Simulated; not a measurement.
**Run report: BH4F, molecular dynamics (part 1 of 5)**

BH4F, computed with RKS B3LYP/def2-SVP.

It belongs to a series of runs on one base structure; here: dynamics from the highest image of the converged band. Figures and captions count atoms from 1; the log counts them from 0 in places.

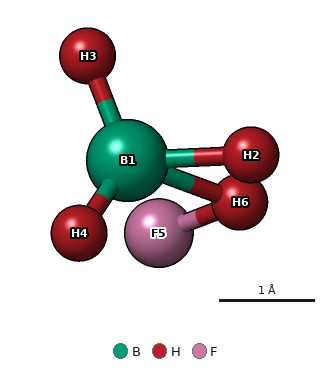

*The input geometry (ball-and-stick view, seen at a tilt; atoms are numbered from 1 in the order of the input).*

Bond lengths as drawn: B–H 1.20 to 1.45 Å and F–H 1.14 Å.

## Input
```yaml
crystal:
  periodic: [false, false, false]
  atoms:
    - { symbol: B, position_ang: [0.010221, -0.174527, 0.05334] }
    - { symbol: H, position_ang: [0.004545, 0.195628, 1.31954] }
    - { symbol: H, position_ang: [1.058504, 0.122867, -0.448721] }
    - { symbol: H, position_ang: [-1.056166, 0.064909, -0.441505] }
    - { symbol: F, position_ang: [0.054699, -1.732224, 0.55762] }
    - { symbol: H, position_ang: [0.034098, -0.879252, 1.320126] }
basis:
  gaussian: { orbitals: def2-SVP }
hamiltonian:
  xc: b3lyp
md:
  timestep: 0.5
  n_steps: 200
  ensemble: nve
  temperature: 100.0
  initial_velocities: maxwell_boltzmann
  seed: 3066
```

Command:
```bash
dft run input.yaml --threads 1 --pin off --max-ram 2048MiB --backend cpu --events-out ev --progress --plain --runs-dir out
```

## Output
```
Engine: dft, x86_64-unknown-linux-gnu
Functional definition: B3LYP
  parameter a0 = 0.2
  parameter ax = 0.72
  parameter ac = 0.81
  exchange = (1 - a0 - ax)*slater_x + ax*b88_x + a0*exact_x
  correlation = (1 - ac)*vwn_rpa_c + ac*lyp_c
524 factors; integrals over basis functions are off by at most 5.2e-4 eV
mean field evaluation 1: about -3453.1689 eV, gradient 2.2e1 eV
mean field evaluation 2: about -3453.2880 eV, gradient 2.4e1 eV
mean field evaluation 4: about -3454.3151 eV, gradient 6.4e-1 eV
mean field evaluation 8: about -3454.3114 eV, gradient 1.7e-3 eV
mean field -3454.31143247 eV, -126.9436037270 hartree, gradient 2.3e-5 eV, S^2 0.000000; 0 other end points of the search recorded, 0 dependent functions left out
the calculation of the forces begins
reference -3454.31161521 eV, -126.9436104426 hartree; 9, 9 occupied and 39, 39 virtual orbitals, 524 factors
md step     0: t =     0.00 fs  T =   100.0 K  F+E_penalty+E_count = -3454.31143247 eV  E_kin = 0.051704 eV  conserved = -3454.25972847 eV  (20 SCF iters)
these checks for a lower state are left out or cut short: starts, cluster_reference, orbital_swaps, neighbouring_geometries, increment
524 factors; integrals over basis functions are off by at most 5.2e-4 eV
mean field evaluation 16: about -3454.3092 eV, gradient 3.7e-6 eV
mean field -3454.30917768 eV, -126.9435208649 hartree, gradient 2.7e-5 eV, S^2 0.000000; 0 other end points of the search recorded, 0 dependent functions left out
the calculation of the forces begins
reference -3454.30936047 eV, -126.9435275822 hartree; 9, 9 occupied and 39, 39 virtual orbitals, 524 factors
md step     1: t =     0.50 fs  T =    95.7 K  F+E_penalty+E_count = -3454.30917768 eV  E_kin = 0.049476 eV  conserved = -3454.25970119 eV  (23 SCF iters)
[... from here on the SCF iterations and repeated set-up lines of each step are left out, up to the last step ...]
md step     2: t =     1.00 fs  T =    83.8 K  F+E_penalty+E_count = -3454.30296339 eV  E_kin = 0.043342 eV  conserved = -3454.25962162 eV  (23 SCF iters)
md step     3: t =     1.50 fs  T =    66.8 K  F+E_penalty+E_count = -3454.29405065 eV  E_kin = 0.034545 eV  conserved = -3454.25950614 eV  (23 SCF iters)
md step     4: t =     2.00 fs  T =    48.1 K  F+E_penalty+E_count = -3454.28426298 eV  E_kin = 0.024882 eV  conserved = -3454.25938101 eV  (23 SCF iters)
md step     5: t =     2.50 fs  T =    31.5 K  F+E_penalty+E_count = -3454.27556700 eV  E_kin = 0.016290 eV  conserved = -3454.25927725 eV  (24 SCF iters)
md step     6: t =     3.00 fs  T =    20.1 K  F+E_penalty+E_count = -3454.26959209 eV  E_kin = 0.010372 eV  conserved = -3454.25922004 eV  (20 SCF iters)
md step     7: t =     3.50 fs  T =    15.5 K  F+E_penalty+E_count = -3454.26723971 eV  E_kin = 0.008019 eV  conserved = -3454.25922043 eV  (20 SCF iters)
md step     8: t =     4.00 fs  T =    17.9 K  F+E_penalty+E_count = -3454.26851028 eV  E_kin = 0.009238 eV  conserved = -3454.25927206 eV  (20 SCF iters)
md step     9: t =     4.50 fs  T =    25.6 K  F+E_penalty+E_count = -3454.27259689 eV  E_kin = 0.013242 eV  conserved = -3454.25935498 eV  (20 SCF iters)
md step    10: t =     5.00 fs  T =    36.3 K  F+E_penalty+E_count = -3454.27819024 eV  E_kin = 0.018746 eV  conserved = -3454.25944411 eV  (20 SCF iters)
md step    11: t =     5.50 fs  T =    47.1 K  F+E_penalty+E_count = -3454.28386788 eV  E_kin = 0.024350 eV  conserved = -3454.25951790 eV  (24 SCF iters)
md step    12: t =     6.00 fs  T =    55.8 K  F+E_penalty+E_count = -3454.28843535 eV  E_kin = 0.028872 eV  conserved = -3454.25956350 eV  (24 SCF iters)
md step    13: t =     6.50 fs  T =    61.0 K  F+E_penalty+E_count = -3454.29113688 eV  E_kin = 0.031559 eV  conserved = -3454.25957753 eV  (24 SCF iters)
md step    14: t =     7.00 fs  T =    62.2 K  F+E_penalty+E_count = -3454.29171969 eV  E_kin = 0.032156 eV  conserved = -3454.25956371 eV  (22 SCF iters)
md step    15: t =     7.50 fs  T =    59.7 K  F+E_penalty+E_count = -3454.29038380 eV  E_kin = 0.030855 eV  conserved = -3454.25952929 eV  (22 SCF iters)
md step    16: t =     8.00 fs  T =    54.5 K  F+E_penalty+E_count = -3454.28766783 eV  E_kin = 0.028184 eV  conserved = -3454.25948339 eV  (23 SCF iters)
md step    17: t =     8.50 fs  T =    48.1 K  F+E_penalty+E_count = -3454.28430852 eV  E_kin = 0.024874 eV  conserved = -3454.25943419 eV  (23 SCF iters)
md step    18: t =     9.00 fs  T =    42.0 K  F+E_penalty+E_count = -3454.28110250 eV  E_kin = 0.021713 eV  conserved = -3454.25938949 eV  (21 SCF iters)
md step    19: t =     9.50 fs  T =    37.6 K  F+E_penalty+E_count = -3454.27877592 eV  E_kin = 0.019419 eV  conserved = -3454.25935643 eV  (23 SCF iters)
md step    20: t =    10.00 fs  T =    35.8 K  F+E_penalty+E_count = -3454.27786687 eV  E_kin = 0.018526 eV  conserved = -3454.25934114 eV  (23 SCF iters)
md step    21: t =    10.50 fs  T =    37.3 K  F+E_penalty+E_count = -3454.27862725 eV  E_kin = 0.019279 eV  conserved = -3454.25934778 eV  (23 SCF iters)
md step    22: t =    11.00 fs  T =    41.7 K  F+E_penalty+E_count = -3454.28096009 eV  E_kin = 0.021583 eV  conserved = -3454.25937700 eV  (22 SCF iters)
md step    23: t =    11.50 fs  T =    48.3 K  F+E_penalty+E_count = -3454.28441559 eV  E_kin = 0.024991 eV  conserved = -3454.25942426 eV  (23 SCF iters)
md step    24: t =    12.00 fs  T =    55.7 K  F+E_penalty+E_count = -3454.28826788 eV  E_kin = 0.028788 eV  conserved = -3454.25947946 eV  (20 SCF iters)
md step    25: t =    12.50 fs  T =    62.2 K  F+E_penalty+E_count = -3454.29167711 eV  E_kin = 0.032149 eV  conserved = -3454.25952834 eV  (23 SCF iters)
md step    26: t =    13.00 fs  T =    66.4 K  F+E_penalty+E_count = -3454.29391214 eV  E_kin = 0.034356 eV  conserved = -3454.25955620 eV  (23 SCF iters)
md step    27: t =    13.50 fs  T =    67.7 K  F+E_penalty+E_count = -3454.29457339 eV  E_kin = 0.035020 eV  conserved = -3454.25955360 eV  (23 SCF iters)
md step    28: t =    14.00 fs  T =    66.2 K  F+E_penalty+E_count = -3454.29373280 eV  E_kin = 0.034212 eV  conserved = -3454.25952091 eV  (22 SCF iters)
md step    29: t =    14.50 fs  T =    62.8 K  F+E_penalty+E_count = -3454.29192028 eV  E_kin = 0.032450 eV  conserved = -3454.25946989 eV  (23 SCF iters)
md step    30: t =    15.00 fs  T =    59.0 K  F+E_penalty+E_count = -3454.28993865 eV  E_kin = 0.030519 eV  conserved = -3454.25941975 eV  (23 SCF iters)
md step    31: t =    15.50 fs  T =    56.4 K  F+E_penalty+E_count = -3454.28856866 eV  E_kin = 0.029180 eV  conserved = -3454.25938897 eV  (23 SCF iters)
md step    32: t =    16.00 fs  T =    55.9 K  F+E_penalty+E_count = -3454.28828739 eV  E_kin = 0.028900 eV  conserved = -3454.25938691 eV  (24 SCF iters)
md step    33: t =    16.50 fs  T =    57.5 K  F+E_penalty+E_count = -3454.28912480 eV  E_kin = 0.029715 eV  conserved = -3454.25941005 eV  (24 SCF iters)
md step    34: t =    17.00 fs  T =    60.5 K  F+E_penalty+E_count = -3454.29071519 eV  E_kin = 0.031270 eV  conserved = -3454.25944481 eV  (24 SCF iters)
md step    35: t =    17.50 fs  T =    63.9 K  F+E_penalty+E_count = -3454.29250290 eV  E_kin = 0.033028 eV  conserved = -3454.25947468 eV  (24 SCF iters)
md step    36: t =    18.00 fs  T =    66.7 K  F+E_penalty+E_count = -3454.29399576 eV  E_kin = 0.034508 eV  conserved = -3454.25948750 eV  (24 SCF iters)
md step    37: t =    18.50 fs  T =    68.6 K  F+E_penalty+E_count = -3454.29495696 eV  E_kin = 0.035478 eV  conserved = -3454.25947916 eV  (21 SCF iters)
md step    38: t =    19.00 fs  T =    69.7 K  F+E_penalty+E_count = -3454.29547617 eV  E_kin = 0.036023 eV  conserved = -3454.25945327 eV  (24 SCF iters)
md step    39: t =    19.50 fs  T =    70.6 K  F+E_penalty+E_count = -3454.29592228 eV  E_kin = 0.036504 eV  conserved = -3454.25941815 eV  (23 SCF iters)
md step    40: t =    20.00 fs  T =    72.4 K  F+E_penalty+E_count = -3454.29681982 eV  E_kin = 0.037436 eV  conserved = -3454.25938358 eV  (23 SCF iters)
md step    41: t =    20.50 fs  T =    76.1 K  F+E_penalty+E_count = -3454.29870040 eV  E_kin = 0.039342 eV  conserved = -3454.25935822 eV  (23 SCF iters)
md step    42: t =    21.00 fs  T =    82.4 K  F+E_penalty+E_count = -3454.30196911 eV  E_kin = 0.042621 eV  conserved = -3454.25934836 eV  (23 SCF iters)
md step    43: t =    21.50 fs  T =    91.8 K  F+E_penalty+E_count = -3454.30680834 eV  E_kin = 0.047451 eV  conserved = -3454.25935731 eV  (23 SCF iters)
md step    44: t =    22.00 fs  T =   103.9 K  F+E_penalty+E_count = -3454.31312995 eV  E_kin = 0.053745 eV  conserved = -3454.25938503 eV  (22 SCF iters)
md step    45: t =    22.50 fs  T =   118.3 K  F+E_penalty+E_count = -3454.32058290 eV  E_kin = 0.061155 eV  conserved = -3454.25942741 eV  (22 SCF iters)
md step    46: t =    23.00 fs  T =   133.7 K  F+E_penalty+E_count = -3454.32862460 eV  E_kin = 0.069149 eV  conserved = -3454.25947561 eV  (22 SCF iters)
md step    47: t =    23.50 fs  T =   149.2 K  F+E_penalty+E_count = -3454.33666339 eV  E_kin = 0.077147 eV  conserved = -3454.25951613 eV  (22 SCF iters)
md step    48: t =    24.00 fs  T =   163.9 K  F+E_penalty+E_count = -3454.34426439 eV  E_kin = 0.084731 eV  conserved = -3454.25953331 eV  (22 SCF iters)
md step    49: t =    24.50 fs  T =   177.7 K  F+E_penalty+E_count = -3454.35137598 eV  E_kin = 0.091861 eV  conserved = -3454.25951521 eV  (22 SCF iters)
md step    50: t =    25.00 fs  T =   191.5 K  F+E_penalty+E_count = -3454.35848490 eV  E_kin = 0.099023 eV  conserved = -3454.25946207 eV  (22 SCF iters)
md step    51: t =    25.50 fs  T =   207.3 K  F+E_penalty+E_count = -3454.36657834 eV  E_kin = 0.107186 eV  conserved = -3454.25939247 eV  (21 SCF iters)
md step    52: t =    26.00 fs  T =   227.2 K  F+E_penalty+E_count = -3454.37683368 eV  E_kin = 0.117493 eV  conserved = -3454.25934032 eV  (22 SCF iters)
md step    53: t =    26.50 fs  T =   252.9 K  F+E_penalty+E_count = -3454.39009719 eV  E_kin = 0.130758 eV  conserved = -3454.25933932 eV  (22 SCF iters)
md step    54: t =    27.00 fs  T =   284.3 K  F+E_penalty+E_count = -3454.40638666 eV  E_kin = 0.146984 eV  conserved = -3454.25940309 eV  (22 SCF iters)
md step    55: t =    27.50 fs  T =   319.5 K  F+E_penalty+E_count = -3454.42471041 eV  E_kin = 0.165196 eV  conserved = -3454.25951448 eV  (22 SCF iters)
md step    56: t =    28.00 fs  T =   355.3 K  F+E_penalty+E_count = -3454.44334997 eV  E_kin = 0.183717 eV  conserved = -3454.25963313 eV  (21 SCF iters)
md step    57: t =    28.50 fs  T =   388.3 K  F+E_penalty+E_count = -3454.46049143 eV  E_kin = 0.200777 eV  conserved = -3454.25971487 eV  (22 SCF iters)
md step    58: t =    29.00 fs  T =   416.2 K  F+E_penalty+E_count = -3454.47491163 eV  E_kin = 0.215181 eV  conserved = -3454.25973050 eV  (22 SCF iters)
md step    59: t =    29.50 fs  T =   438.6 K  F+E_penalty+E_count = -3454.48643188 eV  E_kin = 0.226757 eV  conserved = -3454.25967527 eV  (23 SCF iters)
md step    60: t =    30.00 fs  T =   457.2 K  F+E_penalty+E_count = -3454.49598378 eV  E_kin = 0.236414 eV  conserved = -3454.25956993 eV  (23 SCF iters)
md step    61: t =    30.50 fs  T =   475.4 K  F+E_penalty+E_count = -3454.50527469 eV  E_kin = 0.245820 eV  conserved = -3454.25945443 eV  (22 SCF iters)
md step    62: t =    31.00 fs  T =   496.6 K  F+E_penalty+E_count = -3454.51615241 eV  E_kin = 0.256776 eV  conserved = -3454.25937683 eV  (22 SCF iters)
md step    63: t =    31.50 fs  T =   523.1 K  F+E_penalty+E_count = -3454.52985322 eV  E_kin = 0.270476 eV  conserved = -3454.25937726 eV  (22 SCF iters)
md step    64: t =    32.00 fs  T =   554.9 K  F+E_penalty+E_count = -3454.54638716 eV  E_kin = 0.286917 eV  conserved = -3454.25946988 eV  (22 SCF iters)
md step    65: t =    32.50 fs  T =   589.3 K  F+E_penalty+E_count = -3454.56434062 eV  E_kin = 0.304713 eV  conserved = -3454.25962792 eV  (22 SCF iters)
md step    66: t =    33.00 fs  T =   621.9 K  F+E_penalty+E_count = -3454.58131193 eV  E_kin = 0.321530 eV  conserved = -3454.25978203 eV  (22 SCF iters)
md step    67: t =    33.50 fs  T =   648.2 K  F+E_penalty+E_count = -3454.59498220 eV  E_kin = 0.335139 eV  conserved = -3454.25984346 eV  (22 SCF iters)
md step    68: t =    34.00 fs  T =   666.6 K  F+E_penalty+E_count = -3454.60443854 eV  E_kin = 0.344681 eV  conserved = -3454.25975742 eV  (22 SCF iters)
md step    69: t =    34.50 fs  T =   679.6 K  F+E_penalty+E_count = -3454.61094691 eV  E_kin = 0.351386 eV  conserved = -3454.25956081 eV  (22 SCF iters)
md step    70: t =    35.00 fs  T =   692.3 K  F+E_penalty+E_count = -3454.61735538 eV  E_kin = 0.357969 eV  conserved = -3454.25938671 eV  (21 SCF iters)
md step    71: t =    35.50 fs  T =   709.3 K  F+E_penalty+E_count = -3454.62613297 eV  E_kin = 0.366757 eV  conserved = -3454.25937585 eV  (22 SCF iters)
md step    72: t =    36.00 fs  T =   730.7 K  F+E_penalty+E_count = -3454.63735938 eV  E_kin = 0.377805 eV  conserved = -3454.25955424 eV  (22 SCF iters)
md step    73: t =    36.50 fs  T =   751.6 K  F+E_penalty+E_count = -3454.64838728 eV  E_kin = 0.388582 eV  conserved = -3454.25980521 eV  (21 SCF iters)
md step    74: t =    37.00 fs  T =   765.1 K  F+E_penalty+E_count = -3454.65555906 eV  E_kin = 0.395591 eV  conserved = -3454.25996775 eV  (21 SCF iters)
md step    75: t =    37.50 fs  T =   767.1 K  F+E_penalty+E_count = -3454.65658689 eV  E_kin = 0.396634 eV  conserved = -3454.25995330 eV  (22 SCF iters)
md step    76: t =    38.00 fs  T =   758.4 K  F+E_penalty+E_count = -3454.65189300 eV  E_kin = 0.392111 eV  conserved = -3454.25978157 eV  (21 SCF iters)
md step    77: t =    38.50 fs  T =   744.2 K  F+E_penalty+E_count = -3454.64433031 eV  E_kin = 0.384790 eV  conserved = -3454.25954051 eV  (21 SCF iters)
md step    78: t =    39.00 fs  T =   732.0 K  F+E_penalty+E_count = -3454.63782527 eV  E_kin = 0.378495 eV  conserved = -3454.25933057 eV  (21 SCF iters)
md step    79: t =    39.50 fs  T =   728.3 K  F+E_penalty+E_count = -3454.63578053 eV  E_kin = 0.376551 eV  conserved = -3454.25922950 eV  (22 SCF iters)
md step    80: t =    40.00 fs  T =   736.0 K  F+E_penalty+E_count = -3454.63981740 eV  E_kin = 0.380541 eV  conserved = -3454.25927662 eV  (22 SCF iters)
md step    81: t =    40.50 fs  T =   753.7 K  F+E_penalty+E_count = -3454.64914391 eV  E_kin = 0.389680 eV  conserved = -3454.25946427 eV  (22 SCF iters)
md step    82: t =    41.00 fs  T =   775.5 K  F+E_penalty+E_count = -3454.66069993 eV  E_kin = 0.400969 eV  conserved = -3454.25973119 eV  (22 SCF iters)
md step    83: t =    41.50 fs  T =   793.3 K  F+E_penalty+E_count = -3454.67015921 eV  E_kin = 0.410191 eV  conserved = -3454.25996847 eV  (22 SCF iters)
md step    84: t =    42.00 fs  T =   799.9 K  F+E_penalty+E_count = -3454.67365848 eV  E_kin = 0.413605 eV  conserved = -3454.26005340 eV  (22 SCF iters)
md step    85: t =    42.50 fs  T =   792.5 K  F+E_penalty+E_count = -3454.66968500 eV  E_kin = 0.409766 eV  conserved = -3454.25991860 eV  (21 SCF iters)
md step    86: t =    43.00 fs  T =   774.5 K  F+E_penalty+E_count = -3454.66006763 eV  E_kin = 0.400446 eV  conserved = -3454.25962173 eV  (21 SCF iters)
md step    87: t =    43.50 fs  T =   753.8 K  F+E_penalty+E_count = -3454.64908395 eV  E_kin = 0.389744 eV  conserved = -3454.25934014 eV  (21 SCF iters)
md step    88: t =    44.00 fs  T =   738.0 K  F+E_penalty+E_count = -3454.64084229 eV  E_kin = 0.381592 eV  conserved = -3454.25924996 eV  (22 SCF iters)
md step    89: t =    44.50 fs  T =   729.8 K  F+E_penalty+E_count = -3454.63671466 eV  E_kin = 0.377332 eV  conserved = -3454.25938273 eV  (22 SCF iters)
md step    90: t =    45.00 fs  T =   725.8 K  F+E_penalty+E_count = -3454.63485393 eV  E_kin = 0.375243 eV  conserved = -3454.25961067 eV  (22 SCF iters)
md step    91: t =    45.50 fs  T =   720.0 K  F+E_penalty+E_count = -3454.63201853 eV  E_kin = 0.372249 eV  conserved = -3454.25976957 eV  (22 SCF iters)
md step    92: t =    46.00 fs  T =   708.3 K  F+E_penalty+E_count = -3454.62597878 eV  E_kin = 0.366199 eV  conserved = -3454.25977953 eV  (22 SCF iters)
md step    93: t =    46.50 fs  T =   690.6 K  F+E_penalty+E_count = -3454.61673925 eV  E_kin = 0.357074 eV  conserved = -3454.25966574 eV  (22 SCF iters)
md step    94: t =    47.00 fs  T =   670.5 K  F+E_penalty+E_count = -3454.60619174 eV  E_kin = 0.346684 eV  conserved = -3454.25950811 eV  (22 SCF iters)
md step    95: t =    47.50 fs  T =   652.8 K  F+E_penalty+E_count = -3454.59688879 eV  E_kin = 0.337501 eV  conserved = -3454.25938785 eV  (22 SCF iters)
md step    96: t =    48.00 fs  T =   640.9 K  F+E_penalty+E_count = -3454.59075385 eV  E_kin = 0.331394 eV  conserved = -3454.25935944 eV  (21 SCF iters)
md step    97: t =    48.50 fs  T =   635.9 K  F+E_penalty+E_count = -3454.58820353 eV  E_kin = 0.328763 eV  conserved = -3454.25944086 eV  (22 SCF iters)
md step    98: t =    49.00 fs  T =   634.9 K  F+E_penalty+E_count = -3454.58787129 eV  E_kin = 0.328263 eV  conserved = -3454.25960865 eV  (22 SCF iters)
md step    99: t =    49.50 fs  T =   632.9 K  F+E_penalty+E_count = -3454.58701829 eV  E_kin = 0.327223 eV  conserved = -3454.25979500 eV  (22 SCF iters)
md step   100: t =    50.00 fs  T =   624.2 K  F+E_penalty+E_count = -3454.58265021 eV  E_kin = 0.322752 eV  conserved = -3454.25989778 eV  (22 SCF iters)
md step   101: t =    50.50 fs  T =   606.0 K  F+E_penalty+E_count = -3454.57312734 eV  E_kin = 0.313304 eV  conserved = -3454.25982305 eV  (22 SCF iters)
md step   102: t =    51.00 fs  T =   580.3 K  F+E_penalty+E_count = -3454.55957521 eV  E_kin = 0.300017 eV  conserved = -3454.25955821 eV  (22 SCF iters)
md step   103: t =    51.50 fs  T =   554.6 K  F+E_penalty+E_count = -3454.54599219 eV  E_kin = 0.286765 eV  conserved = -3454.25922717 eV  (22 SCF iters)
md step   104: t =    52.00 fs  T =   538.2 K  F+E_penalty+E_count = -3454.53732678 eV  E_kin = 0.278287 eV  conserved = -3454.25904015 eV  (22 SCF iters)
md step   105: t =    52.50 fs  T =   536.2 K  F+E_penalty+E_count = -3454.53635027 eV  E_kin = 0.277216 eV  conserved = -3454.25913383 eV  (22 SCF iters)
md step   106: t =    53.00 fs  T =   545.8 K  F+E_penalty+E_count = -3454.54165122 eV  E_kin = 0.282201 eV  conserved = -3454.25945051 eV  (22 SCF iters)
md step   107: t =    53.50 fs  T =   558.4 K  F+E_penalty+E_count = -3454.54848126 eV  E_kin = 0.288692 eV  conserved = -3454.25978931 eV  (22 SCF iters)
md step   108: t =    54.00 fs  T =   564.3 K  F+E_penalty+E_count = -3454.55171220 eV  E_kin = 0.291740 eV  conserved = -3454.25997179 eV  (22 SCF iters)
md step   109: t =    54.50 fs  T =   558.2 K  F+E_penalty+E_count = -3454.54854961 eV  E_kin = 0.288606 eV  conserved = -3454.25994409 eV  (22 SCF iters)
md step   110: t =    55.00 fs  T =   540.9 K  F+E_penalty+E_count = -3454.53943514 eV  E_kin = 0.279674 eV  conserved = -3454.25976156 eV  (22 SCF iters)
md step   111: t =    55.50 fs  T =   517.8 K  F+E_penalty+E_count = -3454.52725197 eV  E_kin = 0.267728 eV  conserved = -3454.25952445 eV  (22 SCF iters)
md step   112: t =    56.00 fs  T =   496.0 K  F+E_penalty+E_count = -3454.51576902 eV  E_kin = 0.256442 eV  conserved = -3454.25932724 eV  (22 SCF iters)
md step   113: t =    56.50 fs  T =   481.4 K  F+E_penalty+E_count = -3454.50811576 eV  E_kin = 0.248877 eV  conserved = -3454.25923842 eV  (22 SCF iters)
md step   114: t =    57.00 fs  T =   476.5 K  F+E_penalty+E_count = -3454.50567877 eV  E_kin = 0.246390 eV  conserved = -3454.25928884 eV  (22 SCF iters)
md step   115: t =    57.50 fs  T =   480.0 K  F+E_penalty+E_count = -3454.50763791 eV  E_kin = 0.248180 eV  conserved = -3454.25945807 eV  (22 SCF iters)
```

The B3LYP/def2-SVP dynamics run behind this (6 atoms in its input) took 1.8 min of wall time on one thread of Intel Xeon Platinum 8488C (Sapphire Rapids), with a peak memory of 0.12 GiB. The host was shared, and the program was a development build.
